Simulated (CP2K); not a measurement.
# A workflow on ZnSiH4O (SMILES O[SiH2][ZnH])

Aim: a geometry optimisation (AM1), then the harmonic vibrations, then a saddle-point search of ZnSiH4O. 

The results are computed with CP2K 2026.2.

## (1) The molecule

The species is ZnSiH4O (7 atoms), meant as a singlet with charge 0. SMILES: `O[SiH2][ZnH]`. All atoms were displaced at random from a relaxed shape. The run starts from this shape.

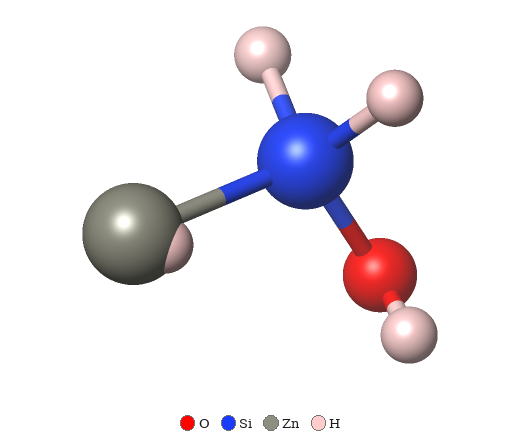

The structure, seen from a chosen angle (oxygen red, silicon blue, zinc grey, hydrogen pink).

## (2) A geometry optimisation at AM1 (run 1)

Input file run.inp:

```
&GLOBAL
 PROJECT run
 RUN_TYPE GEO_OPT
 PRINT_LEVEL LOW
&END GLOBAL

&MOTION
 &GEO_OPT
  OPTIMIZER BFGS
  MAX_ITER 100
  MAX_FORCE 1.0E-04
  RMS_FORCE 6.7E-05
 &END GEO_OPT
 &PRINT
  &TRAJECTORY
   &EACH
    GEO_OPT 1
   &END EACH
  &END TRAJECTORY
  &FORCES ON
   &EACH
    GEO_OPT 1
   &END EACH
  &END FORCES
  &RESTART OFF
  &END RESTART
  &RESTART_HISTORY OFF
  &END RESTART_HISTORY
 &END PRINT
&END MOTION

&FORCE_EVAL
 METHOD QS
 &DFT
  &QS
   METHOD AM1
   EPS_DEFAULT 1.0E-10
   &SE
    &COULOMB
     CUTOFF [angstrom] 50
     RC_RANGE [angstrom] 0
    &END COULOMB
    &EXCHANGE
     CUTOFF [angstrom] 50
     RC_RANGE [angstrom] 0
    &END EXCHANGE
   &END SE
  &END QS
  &POISSON
   PERIODIC NONE
   POISSON_SOLVER ANALYTIC
  &END POISSON
  &SCF
   SCF_GUESS ATOMIC
   EPS_SCF 1.0E-07
   MAX_SCF 100
   ADDED_MOS 4
   &DIAGONALIZATION
    ALGORITHM STANDARD
   &END DIAGONALIZATION
   &MIXING
    METHOD DIRECT_P_MIXING
    ALPHA 0.4
   &END MIXING
   &SMEAR ON
    METHOD FERMI_DIRAC
    ELECTRONIC_TEMPERATURE [K] 300
   &END SMEAR
  &END SCF
  &PRINT
   &MOMENTS
    PERIODIC F
    REFERENCE COM
    MAX_MOMENT 1
   &END MOMENTS
   &MULLIKEN OFF
   &END MULLIKEN
   &HIRSHFELD OFF
   &END HIRSHFELD
  &END PRINT
 &END DFT
 &SUBSYS
  &CELL
   ABC 15.2 14.7 14.6
   PERIODIC NONE
  &END CELL
  &COORD
   O     -1.540115    -0.335073     0.112753
   Si     0.014669     0.363687     0.244715
   Zn     1.645433    -1.070234    -0.243307
   H     -1.586193    -0.521827    -0.872476
   H      0.125310     1.616243    -0.560598
   H      0.200405     0.808100     1.713118
   H      1.390662    -0.964068    -0.467783
  &END COORD
  &TOPOLOGY
   &CENTER_COORDINATES
   &END CENTER_COORDINATES
  &END TOPOLOGY
 &END SUBSYS
&END FORCE_EVAL
```

Run with:

```bash
$ OMP_NUM_THREADS=1 cp2k.psmp -i run.inp > run.out 2>&1
```

Log:

```text
CP2K| version string:                                       CP2K version 2026.2
[...]
 GLOBAL| Method name                                                        CP2K
[...]
 GLOBAL| Run type                                                        GEO_OPT
[...]
                             - Atoms:                                          7
[...]
                             - Spherical basis functions:                     16
[...]
 *** WARNING in particle_methods.F:720 :: The distance between the atoms 3 ***
 *** and 7 is only 0.356 angstrom and thus smaller than the threshold of   ***
 *** 0.500 angstrom                                                        ***
[...]
 Number of electrons:                                                         16
[...]
     1 P_Mix/Diag. 0.40E+00    0.0     0.83359812       -13.8318347749 -1.38E+01
[...]
  *** SCF run converged in    26 steps ***
[...]
 ENERGY| Total FORCE_EVAL ( QS ) energy [hartree]            -17.237176573704062
[...]
 OPT| Step number                                                              0
[...]
 OPT| Total energy [hartree]                                      -17.2371765737
[...]
 OPT| Step number                                                             62
[...]
 OPT| Total energy [hartree]                                      -17.9898251832
[...]
 OPT| Step number                                                             63
[...]
 OPT| Total energy [hartree]                                      -17.9898251940
[...]
 ***                    GEOMETRY OPTIMIZATION COMPLETED                      ***
[...]
     8 DIIS/Diag.  0.65E-07    0.0     0.00000010       -17.9898251940 -3.74E-11
  *** SCF run converged in     8 steps ***
  Core-core repulsion energy [eV]:                            562.92599148191312
  Core Hamiltonian energy [eV]:                              -782.49749728292375
  Two-electron integral energy [eV]:                         -539.91306612938547
  Electronic energy [eV]:                                   -1052.45403034761625
  Electronic entropic energy:                                  -0.00000000000000
  Fermi energy:                                                -0.04569010057534
  Total energy [eV]:                                         -489.52803886570337
  Atomic reference energy [eV]:                               488.63902790821481
  Heat of formation [kcal/mol]:                               -20.50108133254406
[...]
 SE_DIPOLE| Moment [Debye]          0.64918232       0.96464924       2.09935801
 SE_DIPOLE| Derivative [a.u.]       0.00000000       0.00000000       0.00000000
 ENERGY| Total FORCE_EVAL ( QS ) energy [hartree]            -17.989825193978760
[...]
```

Run time: 1.4 s. Hardware: 1 thread of Arm Neoverse V2, shared host.

The path in brief:

| step | energy from the first frame kept (eV) | largest force (eV/Å) |
| --- | --- | --- |
| 1 | 0.0000 | 35.2017 |
| 4 | -11.8567 | 2.3014 |
| 7 | -12.8532 | 1.0898 |
| 10 | -13.0882 | 0.6750 |
| 13 | -13.2973 | 1.3074 |
| 16 | -13.5389 | 0.6157 |
| 19 | -13.6598 | 0.7165 |
| 22 | -13.7055 | 0.5467 |
| 25 | -13.7483 | 0.4205 |
| 28 | -13.7854 | 0.3403 |
| 31 | -13.8200 | 0.3655 |
| 34 | -13.8479 | 0.2021 |
| 37 | -13.8642 | 0.2072 |
| 40 | -13.8795 | 0.2160 |
| 43 | -13.8842 | 0.0645 |
| 46 | -13.8871 | 0.0511 |
| 49 | -13.8883 | 0.0553 |
| 52 | -13.8892 | 0.0620 |
| 55 | -13.8900 | 0.0797 |
| 58 | -13.8905 | 0.0286 |
| 61 | -13.8905 | 0.0052 |
| 64 | -13.8906 | 0.0013 |

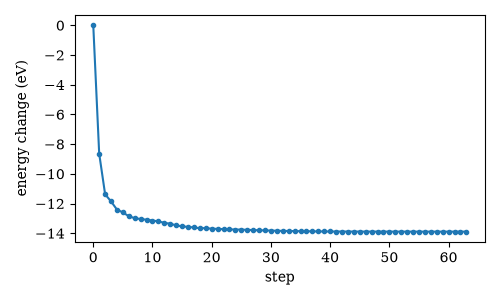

Energy along the run.

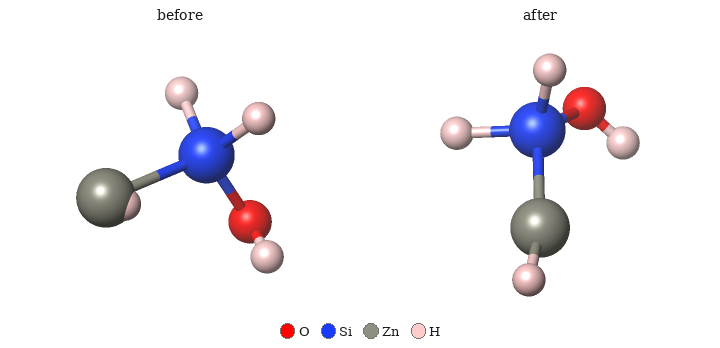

Before and after, at one scale.

After the run. Bond lengths: O1–Si2 1.787 Å, Si2–Zn3 2.334 Å, O1–H4 0.951 Å, Si2–H5 1.475 Å, Si2–H6 1.475 Å, Zn3–H7 1.474 Å. Angles: O1–Si2–Zn3 135.5°, O1–Si2–H5 109.8°, O1–Si2–H6 108.9°, Zn3–Si2–H5 96.5°, Zn3–Si2–H6 96.1°, Si2–O1–H4 111.7°, Si2–Zn3–H7 167.1°, H5–Si2–H6 107.1°.

## (3) Vibrational wavenumbers at AM1 (run 2)

Input file job.inp:

```
&FORCE_EVAL
  METHOD QS
  &DFT
    CHARGE 0
    MULTIPLICITY 1
    &QS
      METHOD AM1
      EPS_DEFAULT 1.0E-10
      &SE
        &COULOMB
          CUTOFF [angstrom] 50
          RC_RANGE [angstrom] 0
        &END COULOMB
        &EXCHANGE
          CUTOFF [angstrom] 50
          RC_RANGE [angstrom] 0
        &END EXCHANGE
      &END SE
    &END QS
    # cluster boundary conditions
    &POISSON
      PERIODIC NONE
      POISSON_SOLVER ANALYTIC
    &END POISSON
    # self-consistent field
    &SCF
      SCF_GUESS ATOMIC
      EPS_SCF 1.0E-08
      MAX_SCF 100
      ADDED_MOS 4
      &DIAGONALIZATION
        ALGORITHM STANDARD
      &END DIAGONALIZATION
      &MIXING
        METHOD DIRECT_P_MIXING
        ALPHA 0.4
      &END MIXING
      &SMEAR ON
        METHOD FERMI_DIRAC
        ELECTRONIC_TEMPERATURE [K] 300
      &END SMEAR
    &END SCF
    # extra output
    &PRINT
      &MOMENTS
        PERIODIC F
        REFERENCE COM
        MAX_MOMENT 1
      &END MOMENTS
      &MULLIKEN OFF
      &END MULLIKEN
      &HIRSHFELD OFF
      &END HIRSHFELD
    &END PRINT
  &END DFT
  &SUBSYS
    &CELL
      ABC [angstrom] 15.1 14.9 16.4
      PERIODIC NONE
    &END CELL
    &COORD
      O      6.403067     7.790202     8.403025
      Si     7.753413     7.304266     7.338002
      Zn     7.942069     6.229200     5.274415
      H      5.559328     7.653838     7.985952
      H      8.560508     8.487553     6.983866
      H      8.637449     6.382160     8.076346
      H      8.385091     5.588937     4.022577
    &END COORD
    &TOPOLOGY
      &CENTER_COORDINATES
      &END CENTER_COORDINATES
    &END TOPOLOGY
  &END SUBSYS
&END FORCE_EVAL

# normal modes by finite differences
&VIBRATIONAL_ANALYSIS
  DX 0.01
  INTENSITIES T
  NPROC_REP 1
  &PRINT
    &PROGRAM_RUN_INFO ON
    &END PROGRAM_RUN_INFO
  &END PRINT
&END VIBRATIONAL_ANALYSIS

&GLOBAL
  PROJECT job
  RUN_TYPE VIBRATIONAL_ANALYSIS
  PRINT_LEVEL LOW
&END GLOBAL
```

Run with:

```bash
$ OMP_NUM_THREADS=1 cp2k.psmp -i job.inp -o job.out
```

Log:

```text
CP2K| version string:                                       CP2K version 2026.2
[...]
 GLOBAL| Method name                                                        CP2K
[...]
 GLOBAL| Run type                                           VIBRATIONAL_ANALYSIS
[...]
                             - Atoms:                                          7
[...]
                             - Spherical basis functions:                     16
[...]
  Dipole moment [Debye]
    X=    0.00228608 Y=   -0.00255792 Z=    0.02016255     Total=     0.02045232
 VIB|
[...]
 VIB|Frequency (cm^-1)  4.0378984528E+01    1.0493803112E+02    1.4150030634E+02
 VIB|IR int (KM/Mole)   7.9103347261E+01    1.4623074943E+01    9.1991263201E+00
[...]
 VIB|Frequency (cm^-1)  8.4176414719E+02    1.1103642672E+03    1.8082784603E+03
 VIB|IR int (KM/Mole)   6.0380612725E+01    1.0268423111E+02    9.4152321813E+01
[...]
 VIB|Frequency (cm^-1)  2.2019612110E+03    2.2102928455E+03    3.5813154227E+03
 VIB|IR int (KM/Mole)   1.7391408644E-01    2.3002098619E-01    5.7485189412E+01
[...]
```

Run time: 1.2 s. Hardware: 1 thread of Arm Neoverse V2, shared host.

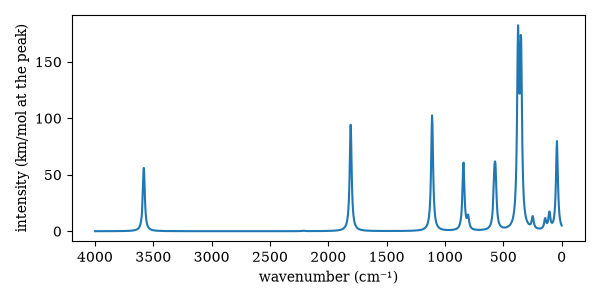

Harmonic infrared spectrum, unscaled, lines broadened by 10 cm⁻¹.

## (4) A transition-state search at AM1 (run 3)

Input file qs.inp:

```
&global
  project_name qs
  run_type GEO_OPT
  print_level LOW
&end global

&motion
  &geo_opt
    type TRANSITION_STATE
    optimizer CG
    max_iter 80
    max_force 6.0E-4
    rms_force 4.0E-4
    &cg
      &line_search
        type 2PNT
        &2pnt
          max_allowed_step 0.15
          linmin_grad_only T
        &end 2pnt
      &end line_search
    &end cg
    &transition_state
      method DIMER
      &dimer
        dr [angstrom] 0.01
        interpolate_gradient T
        angle_tolerance [deg] 5.0
        &rot_opt
          optimizer CG
          max_iter 10
          &cg
            &line_search
              type 2PNT
              &2pnt
                max_allowed_step 0.15
              &end 2pnt
            &end line_search
          &end cg
        &end rot_opt
        &dimer_vector
            0.01258   0.11223  -0.02714
           -0.01608  -0.04933   0.01302
            0.00389   0.00723  -0.00370
           -0.03646  -0.89512   0.40132
           -0.04825  -0.05213  -0.07699
            0.04150  -0.00000   0.00654
            0.03966   0.07142  -0.02315
        &end dimer_vector
      &end dimer
    &end transition_state
  &end geo_opt
  &print
    &trajectory
      &each
        geo_opt 1
      &end each
    &end trajectory
    &forces ON
      &each
        geo_opt 1
      &end each
    &end forces
    &restart OFF
    &end restart
    &restart_history OFF
    &end restart_history
  &end print
&end motion

&force_eval
  method Quickstep
  &dft
    charge 0
    multiplicity 1
    &qs
      method AM1
      eps_default 1.0E-10
      &se
        &coulomb
          cutoff [angstrom] 50
          rc_range [angstrom] 0
        &end coulomb
        &exchange
          cutoff [angstrom] 50
          rc_range [angstrom] 0
        &end exchange
      &end se
    &end qs
    &poisson
      periodic NONE
      poisson_solver ANALYTIC
    &end poisson
    &scf
      scf_guess ATOMIC
      eps_scf 1.0E-08
      max_scf 100
      added_mos 4
      &diagonalization
        algorithm STANDARD
      &end diagonalization
      &mixing
        method DIRECT_P_MIXING
        alpha 0.4
      &end mixing
      &smear ON
        method FERMI_DIRAC
        electronic_temperature [K] 300
      &end smear
    &end scf
    &print
      &moments
        periodic F
        reference COM
        max_moment 1
      &end moments
      &mulliken OFF
      &end mulliken
      &hirshfeld OFF
      &end hirshfeld
    &end print
  &end dft
  &subsys
    &cell
      abc [angstrom] 15.1 14.8 16.4
      periodic NONE
    &end cell
    &coord
      O      6.413127     7.879986     8.381311
      Si     7.740547     7.264800     7.348419
      Zn     7.945178     6.234984     5.271458
      H      5.530162     6.937745     8.307008
      H      8.521911     8.445847     6.922276
      H      8.670649     6.382156     8.081577
      H      8.416821     5.646075     4.004055
    &end coord
    &topology
      &center_coordinates
      &end center_coordinates
    &end topology
  &end subsys
&end force_eval
```

Run with:

```bash
$ OMP_NUM_THREADS=1 cp2k.psmp qs.inp > qs.out
```

Log:

```text
CP2K| version string:                                       CP2K version 2026.2
 CP2K| Input file name                                                    qs.inp

[... 145 lines left out ...]
 SE_DIPOLE| Moment [a.u.]           0.28960751       0.73447884       0.53133234
[... 291 lines left out ...]
  Total energy [eV]:                                         -487.95437782298200
[... 286 lines left out ...]
 OPT| Total energy [hartree]                                        0.0241156447
[... 260 lines left out ...]
  Step     Update method      Time    Convergence         Total energy    Change
[... 287 lines left out ...]
  Electronic entropic energy:                                  -0.00000000000000
[... 345 lines left out ...]
  Fermi energy:                                                -0.14489036950673
[... 375 lines left out ...]
  Electronic entropic energy:                                  -0.00000000000000
[... 293 lines left out ...]
  Total energy [eV]:                                         -481.97263318639108
[... 278 lines left out ...]
 write_final_structure: Done!
[... 3 lines left out ...]
 -------------------------------------------------------------------------------
 -                                                                             -
 -                                T I M I N G                                  -
 -                                                                             -
 -------------------------------------------------------------------------------
 SUBROUTINE                       CALLS  ASD         SELF TIME        TOTAL TIME
                                MAXIMUM       AVERAGE  MAXIMUM  AVERAGE  MAXIMUM
 CP2K                                 1  1.0    0.002    0.002   17.395   17.395
 cp_geo_opt                           1  2.0    0.000    0.000   17.390   17.390
 geoopt_cg                           81  7.9    0.003    0.003   17.390   17.390
[... 6 lines of this table left out ...]
 scf_env_do_scf                     404 13.2    0.016    0.016   16.363   16.363
 scf_env_do_scf_inner_loop        17894 14.1    0.489    0.489   16.341   16.341
 qs_scf_new_mos                   17894 15.1    0.093    0.093   11.681   11.681
 cg_linmin                          171  7.7    0.000    0.000   10.471   10.471
 calculate_dm_sparse              18297 16.1    0.051    0.051    7.550    7.550
 cp_dbcsr_plus_fm_fm_t            18297 17.1    0.107    0.107    7.476    7.476
 -------------------------------------------------------------------------------

 -------------------------------------------------------------------------------
```

Run time: 18 s. Hardware: 1 thread of Arm Neoverse V2, shared host.

No converged result was reached.

## (5) Outcome

```
                               quantity                      value
    run 1, AM1: total energy at the end               -17.98983 Eh
              run 1, AM1: dipole moment                     2.40 D
          run 1, AM1: heat of formation             -20.5 kcal/mol
 run 2, AM1: lowest harmonic wavenumber                    40 cm⁻¹
run 2, AM1: highest harmonic wavenumber                  3581 cm⁻¹
          run 2, AM1: zero-point energy                89.5 kJ/mol
                             run 3, AM1  no result (not converged)
```

What this shows: The optimisation (run 1, AM1) took 63 steps. All 15 modes are real, so the shape is a minimum at this level. 1 of the 3 runs gave no usable result.
